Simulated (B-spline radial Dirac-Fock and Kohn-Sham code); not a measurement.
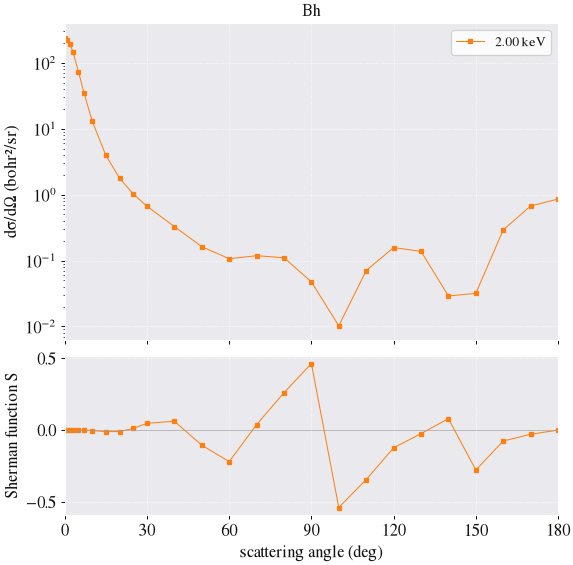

**Figure.** Differential cross section for elastic electron scattering and the Sherman function against angle at 2.00 keV, computed at the marked angles. Species: the bohrium atom. Level of theory: Dirac partial waves in the static Dirac–Fock field with Furness–McCarthy exchange, no polarisation or absorption; calculated with a radial B-spline solver.

At 2.00 keV the cross section is 239 bohr²/sr at 0°, 0.047 at 90° and 0.86 at 180°, with minima near 60°, 100° and 140°; among the marked angles the Sherman function is largest in size at 100° (−0.54), though it can peak far more sharply between them at a deep minimum; the integral is 8.73 bohr².
